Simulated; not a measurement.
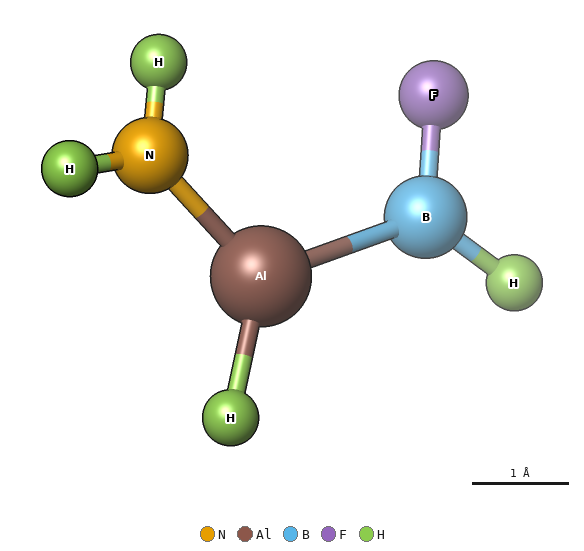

Figure 1. The structure as given in the input (ball-and-stick view, seen at a tilt). Sticks mark near contacts.

## Geometry relaxation of AlBNH4F (charge −1)

AlBNH4F, charge −1, multiplicity 2, computed with r2SCAN/def2-SVP, UKS.

The geometry comes from this level: PBE0-D4/def2-TZVP. Figures and captions count atoms from 1; the log counts them from 0 in places.

Input file:
```yaml
crystal:
  periodic: [false, false, false]
  atoms:
    - {symbol: N, position_ang: [-1.034900, 1.238000, 0.178100]}
    - {symbol: Al, position_ang: [0.358400, 0.247200, 0.637000]}
    - {symbol: B, position_ang: [0.824000, -1.438600, -0.645900]}
    - {symbol: F, position_ang: [0.022100, -1.693000, -1.675500]}
    - {symbol: H, position_ang: [-1.365500, 2.050100, 0.674400]}
    - {symbol: H, position_ang: [-1.614500, 1.063500, -0.627700]}
    - {symbol: H, position_ang: [1.149400, 0.679500, 1.946200]}
    - {symbol: H, position_ang: [1.753200, -2.203800, -0.542400]}
basis:
  gaussian:
    orbitals: def2-SVP
total_charge: -1
magnetization:
  spin_polarized: true
  initial_magnetization: 1
hamiltonian:
  xc: r2scan
relax: {}
```

Hardware: 1 thread of Arm Neoverse V1, 24 GiB of memory available, shared host.

Command:
```bash
dft run molecule.yaml --threads 1 --pin off --max-ram 3480MiB --events-out events.jsonl --progress --plain --runs-dir runs
```

Log:
```
The last accepted step is kept in runs//last_step.txt (removed where the run ends without a failure and the disk answers)
Functional definition: r2SCAN
  name "r2SCAN"
  parameter k0 = 0.174
  parameter k1 = 0.065
  parameter a1 = 4.9479
  exchange = r2scan_x(k0 = k0, k1 = k1, a1 = a1)
  correlation = r2scan_c
899 factors; their error is unknown
mean field evaluation 1: about -11532.2407 eV, gradient 3.5e1 eV
mean field evaluation 2: about -11521.7157 eV, gradient 6.0e1 eV
mean field evaluation 4: about -11537.4303 eV, gradient 4.9e0 eV
mean field evaluation 8: about -11537.5607 eV, gradient 1.5e-1 eV
mean field evaluation 16: about -11537.5171 eV, gradient 7.7e-5 eV
mean field -11537.51708461 eV, -423.9959324496 hartree, gradient 7.7e-5 eV, S^2 0.755843; 0 other end points of the search recorded, 0 dependent functions left out
the calculation of the forces begins
reference -11537.51709818 eV, -423.9959329481 hartree; 20, 19 occupied and 60, 61 virtual orbitals, 899 factors
relax step   1: F+E_penalty+E_count = -11537.51708461 eV  Δ(F+E_penalty+E_count) = +0.000e0 eV  max|allowed force component| = 2.266e0 eV/Å  Δτ_max = 0.0000 Å  (31 SCF iters, accepted)
these checks for a lower state are left out or cut short: starts, cluster_reference, orbital_swaps, neighbouring_geometries, increment
899 factors; their error is unknown
mean field -11537.75268109 eV, -424.0045904605 hartree, gradient 1.6e-5 eV, S^2 0.755543; 0 other end points of the search recorded, 0 dependent functions left out
the calculation of the forces begins
reference -11537.75269470 eV, -424.0045909607 hartree; 20, 19 occupied and 60, 61 virtual orbitals, 899 factors
relax step   2: F+E_penalty+E_count = -11537.75268109 eV  Δ(F+E_penalty+E_count) = -2.356e-1 eV  max|allowed force component| = 7.561e-1 eV/Å  Δτ_max = 0.1696 Å  (34 SCF iters, accepted)
these checks for a lower state are left out or cut short: starts, cluster_reference, orbital_swaps, neighbouring_geometries, increment
899 factors; their error is unknown
mean field -11537.77630054 eV, -424.0054584593 hartree, gradient 1.5e-5 eV, S^2 0.755566; 0 other end points of the search recorded, 0 dependent functions left out
the calculation of the forces begins
reference -11537.77631411 eV, -424.0054589577 hartree; 20, 19 occupied and 60, 61 virtual orbitals, 899 factors
relax step   3: F+E_penalty+E_count = -11537.77630054 eV  Δ(F+E_penalty+E_count) = -2.362e-2 eV  max|allowed force component| = 3.795e-1 eV/Å  Δτ_max = 0.1496 Å  (34 SCF iters, accepted)
these checks for a lower state are left out or cut short: starts, cluster_reference, orbital_swaps, neighbouring_geometries, increment
899 factors; their error is unknown
mean field evaluation 32: about -11537.6870 eV, gradient 4.1e0 eV
mean field -11537.77434198 eV, -424.0053864835 hartree, gradient 1.3e-5 eV, S^2 0.755675; 0 other end points of the search recorded, 0 dependent functions left out
the calculation of the forces begins
reference -11537.77435552 eV, -424.0053869812 hartree; 20, 19 occupied and 60, 61 virtual orbitals, 899 factors
relax step   4: F+E_penalty+E_count = -11537.77434198 eV  Δ(F+E_penalty+E_count) = +1.959e-3 eV  max|allowed force component| = 3.285e-1 eV/Å  Δτ_max = 0.1221 Å  (34 SCF iters, rejected (line search))
these checks for a lower state are left out or cut short: starts, cluster_reference, orbital_swaps, neighbouring_geometries, increment
899 factors; their error is unknown
mean field -11537.78544350 eV, -424.0057944567 hartree, gradient 7.4e-6 eV, S^2 0.755557; 0 other end points of the search recorded, 0 dependent functions left out
the calculation of the forces begins
reference -11537.78545706 eV, -424.0057949550 hartree; 20, 19 occupied and 60, 61 virtual orbitals, 899 factors
relax step   5: F+E_penalty+E_count = -11537.78544350 eV  Δ(F+E_penalty+E_count) = -9.143e-3 eV  max|allowed force component| = 2.391e-1 eV/Å  Δτ_max = 0.0583 Å  (35 SCF iters, accepted)
these checks for a lower state are left out or cut short: starts, cluster_reference, orbital_swaps, neighbouring_geometries, increment
899 factors; their error is unknown
mean field -11537.78779333 eV, -424.0058808114 hartree, gradient 2.3e-5 eV, S^2 0.755574; 0 other end points of the search recorded, 0 dependent functions left out
the calculation of the forces begins
reference -11537.78780689 eV, -424.0058813098 hartree; 20, 19 occupied and 60, 61 virtual orbitals, 899 factors
relax step   6: F+E_penalty+E_count = -11537.78779333 eV  Δ(F+E_penalty+E_count) = -2.350e-3 eV  max|allowed force component| = 6.179e-2 eV/Å  Δτ_max = 0.0818 Å  (34 SCF iters, accepted)
these checks for a lower state are left out or cut short: starts, cluster_reference, orbital_swaps, neighbouring_geometries, increment
899 factors; their error is unknown
mean field -11537.78887905 eV, -424.0059207109 hartree, gradient 2.1e-5 eV, S^2 0.755583; 0 other end points of the search recorded, 0 dependent functions left out
the calculation of the forces begins
reference -11537.78889261 eV, -424.0059212094 hartree; 20, 19 occupied and 60, 61 virtual orbitals, 899 factors
relax step   7: F+E_penalty+E_count = -11537.78887905 eV  Δ(F+E_penalty+E_count) = -1.086e-3 eV  max|allowed force component| = 8.984e-3 eV/Å  Δτ_max = 0.0349 Å  (33 SCF iters, accepted)
899 factors; their error is unknown
mean field evaluation 64: about -11537.0466 eV, gradient 1.1e1 eV
```

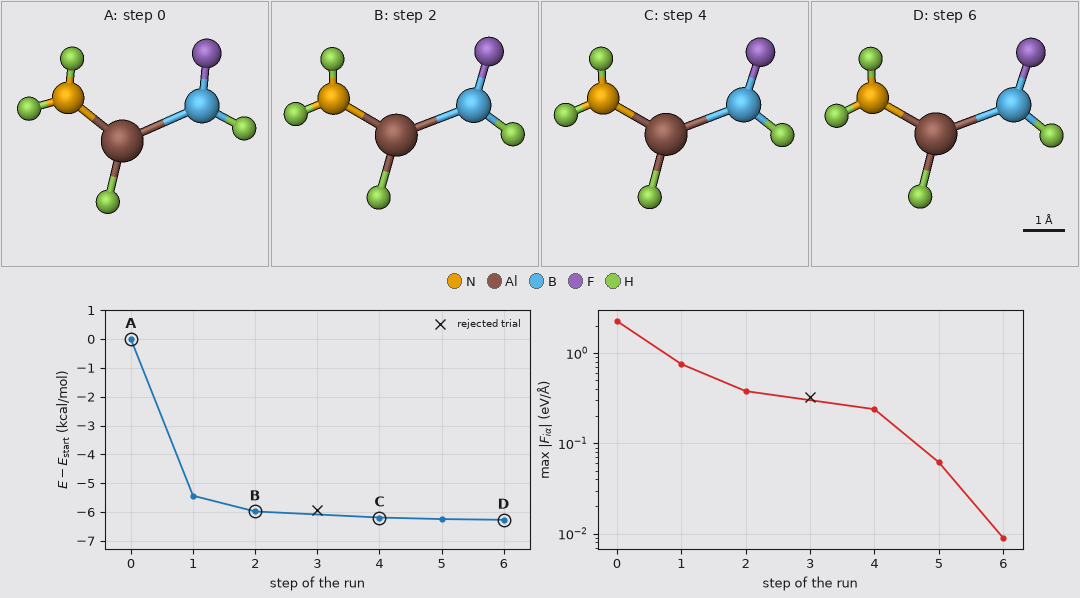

Figure 2. Frames of the relaxation (ball-and-stick view, seen at a tilt) above the curves, on which the letters mark them (the first geometry is step 0 here and step 1 in the log).

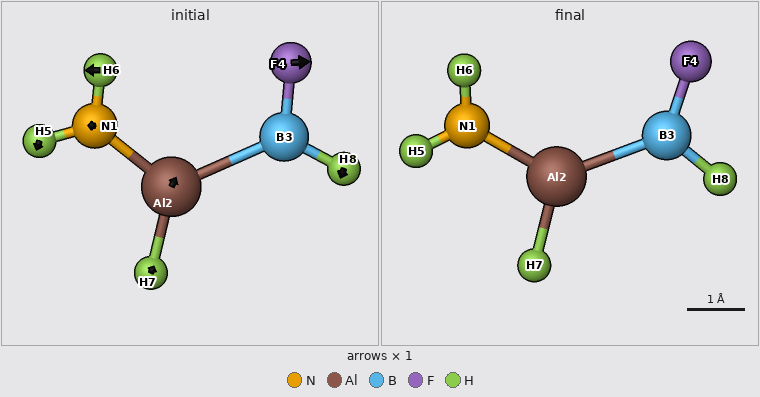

Figure 3. Before (left) and after (right) the relaxation, at one scale (ball-and-stick view, seen at a tilt). The black arrows give the displacements, at true length. The energy falls by 6.27 kcal/mol in 6 geometry steps. Largest force component: 2.3 eV/Å at the start, 0.009 eV/Å at the end. The line search rejected the trial step at point 3 (counted from 0) and went back. The largest move after the best rigid fit is that of F4, 0.35 Å. By element the largest moves are F 0.35 Å, H 0.29 Å, Al 0.20 Å, N 0.15 Å, B 0.05 Å. Among the contacts that change: Al2–B3 2.169 → 2.066 Å, N1–Al2 1.770 → 1.838 Å, B3–F4 1.330 → 1.394 Å, Al2–H7 1.590 → 1.637 Å. Among the angles that change: N1–Al2–B3 116.8° → 129.3°, N1–Al2–H7 116.9° → 107.0°, Al2–B3–F4 118.5° → 127.7°. (Atoms are counted from 1 in the order of the input.)

```
mean field -11537.78887905 eV, -424.0059207109 hartree, gradient 2.1e-5 eV, S^2 0.755583; 1 other end points of the search recorded, 0 dependent functions left out
the calculation of the forces begins
reference -11537.78889261 eV, -424.0059212094 hartree; 20, 19 occupied and 60, 61 virtual orbitals, 899 factors
Total energy: -11537.78889261 eV, -424.0059212094 hartree
Atom 0 at    -1.140363     1.290541     0.277380 Å, force    -0.005496     0.003030     0.002274 eV/Å
Atom 1 at     0.284454     0.146816     0.477098 Å, force     0.004397     0.001973     0.003316 eV/Å
Atom 2 at     0.832034    -1.474531    -0.680485 Å, force    -0.004808    -0.007664    -0.008639 eV/Å
Atom 3 at     0.212292    -1.942685    -1.838230 Å, force    -0.000749    -0.000325     0.005106 eV/Å
Atom 4 at    -1.249725     2.168137     0.777081 Å, force    -0.000033     0.000062    -0.001130 eV/Å
Atom 5 at    -1.768520     1.280864    -0.520920 Å, force    -0.007588     0.005204    -0.008984 eV/Å
Atom 6 at     1.101753     0.629335     1.811292 Å, force     0.006602    -0.003734     0.008163 eV/Å
Atom 7 at     1.820275    -2.155578    -0.359016 Å, force     0.007675     0.001456    -0.000104 eV/Å
Dipole moment:    -0.591442     0.438474    -0.259208 e Å
```

Trajectory as extended XYZ (Å, eV, eV/Å), 7 frames, from step=1 to step=7:
```
8
Properties=species:S:1:pos:R:3:forces:R:3 step=1 energy=-11537.51708
N    -1.0349    1.2380    0.1781   -0.7259   0.8407   0.1278
Al    0.3584    0.2472    0.6370    1.1999  -2.0567  -0.8973
B     0.8240   -1.4386   -0.6459    0.5648   1.6575   2.2665
F     0.0221   -1.6930   -1.6755   -1.3382  -0.5768  -1.9107
H    -1.3655    2.0501    0.6744   -0.2398   0.3306   0.0987
H    -1.6145    1.0635   -0.6277   -0.1488  -0.0764  -0.2465
H     1.1494    0.6795    1.9462    0.1061   0.3618   0.4710
H     1.7532   -2.2038   -0.5424    0.5818  -0.4807   0.0905
8
Properties=species:S:1:pos:R:3:forces:R:3 step=2 energy=-11537.75268
N    -1.0581    1.2775    0.2194   -0.4255   0.3755  -0.0489
Al    0.3452    0.1794    0.5361    0.3949  -0.5092  -0.1107
B     0.8234   -1.4728   -0.6512    0.3142   0.5263   0.7561
F     0.1093   -1.8024   -1.7713   -0.4450  -0.2950  -0.7358
H    -1.3310    2.0897    0.7666   -0.0029  -0.0567  -0.0644
H    -1.6820    1.1718   -0.5760   -0.0080   0.0410   0.0405
H     1.0938    0.7159    1.8792    0.0735   0.0044   0.0984
H     1.7915   -2.2163   -0.4585    0.0988  -0.0863   0.0649
8
Properties=species:S:1:pos:R:3:forces:R:3 step=3 energy=-11537.77630
N    -1.0904    1.3156    0.2395   -0.0752   0.0144  -0.1117
Al    0.3265    0.1670    0.4754   -0.0553   0.1250   0.0928
B     0.8557   -1.4493   -0.6951   -0.0959  -0.3795  -0.0588
F     0.1532   -1.9407   -1.8077    0.1653   0.1647   0.1504
H    -1.3305    2.1139    0.8228    0.0419  -0.0863  -0.0584
H    -1.7285    1.2704   -0.5542    0.0750   0.0280   0.1292
H     1.0974    0.6621    1.8415    0.0178  -0.0467  -0.0802
H     1.8088   -2.1960   -0.3780   -0.0736   0.1804  -0.0632
8
Properties=species:S:1:pos:R:3:forces:R:3 step=4 energy=-11537.77434 accepted=F
N    -1.1041    1.3303    0.2363    0.1017   0.0266   0.1342
Al    0.2803    0.1411    0.4473   -0.0770  -0.0211  -0.1123
B     0.8302   -1.4871   -0.6971   -0.1473   0.3285   0.2092
F     0.2255   -1.9661   -1.8542    0.1578  -0.1670  -0.0042
H    -1.2709    2.1394    0.8257    0.0001   0.0292   0.0319
H    -1.7980    1.3088   -0.5000   -0.0905  -0.0347  -0.1350
H     1.1140    0.5931    1.7717    0.0370   0.0485   0.0927
H     1.8152   -2.1167   -0.2854    0.0182  -0.2098  -0.2166
8
Properties=species:S:1:pos:R:3:forces:R:3 step=5 energy=-11537.78544
N    -1.0972    1.3246    0.2387   -0.0359  -0.0012  -0.0308
Al    0.3009    0.1538    0.4770   -0.0338   0.0776   0.0423
B     0.8222   -1.4859   -0.6645    0.0648  -0.1307  -0.2391
F     0.2005   -1.9370   -1.8382    0.0590   0.0694   0.2107
H    -1.3025    2.1383    0.8130    0.0245  -0.0645  -0.0383
H    -1.7626    1.2763   -0.5297    0.0456   0.0139   0.0630
H     1.1080    0.6453    1.8192   -0.0136  -0.0324  -0.0272
H     1.8230   -2.1726   -0.3713   -0.1105   0.0680   0.0193
8
Properties=species:S:1:pos:R:3:forces:R:3 step=6 energy=-11537.78779
N    -1.1235    1.2997    0.2640   -0.0105   0.0020   0.0088
Al    0.2976    0.1549    0.4778   -0.0266  -0.0041   0.0117
B     0.8301   -1.4721   -0.6778    0.0548  -0.0618  -0.0299
F     0.2085   -1.9295   -1.8401    0.0012   0.0172   0.0273
H    -1.2502    2.1755    0.7623   -0.0029  -0.0026   0.0077
H    -1.7847    1.2539   -0.5059    0.0105   0.0104  -0.0139
H     1.0966    0.6239    1.8286    0.0136   0.0042  -0.0117
H     1.8178   -2.1634   -0.3647   -0.0400   0.0347   0.0001
8
Properties=species:S:1:pos:R:3:forces:R:3 step=7 energy=-11537.78888
N    -1.1404    1.2905    0.2774   -0.0055   0.0030   0.0023
Al    0.2845    0.1468    0.4771    0.0044   0.0020   0.0033
B     0.8320   -1.4745   -0.6805   -0.0048  -0.0077  -0.0086
F     0.2123   -1.9427   -1.8382   -0.0007  -0.0003   0.0051
H    -1.2497    2.1681    0.7771    0.0000   0.0001  -0.0011
H    -1.7685    1.2809   -0.5209   -0.0076   0.0052  -0.0090
H     1.1018    0.6293    1.8113    0.0066  -0.0037   0.0082
H     1.8203   -2.1556   -0.3590    0.0077   0.0015  -0.0001
```

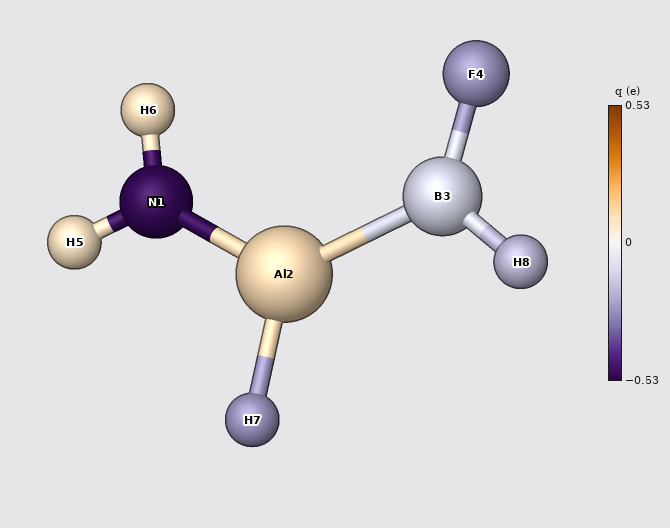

Figure 4. Mulliken charges, as the colour of each atom (ball-and-stick view, seen at a tilt; atoms are numbered from 1 in the order of the input). By element: N −0.50, Al +0.11, B −0.11, F −0.25 and H −0.25 to +0.09 e.

Results in brief:

```json
{"quantity": "outcome", "value": "converged"}
{"quantity": "total energy", "value": "−424.005921 hartree"}
{"quantity": "basis functions", "value": "80"}
{"quantity": "largest force", "value": "0.013 eV/Å"}
{"quantity": "⟨S²⟩", "value": "0.756"}
{"quantity": "SCF solution under orbital rotations", "value": "stable"}
{"quantity": "wall time", "value": "59 s"}
{"quantity": "peak memory", "value": "0.21 GiB"}
```
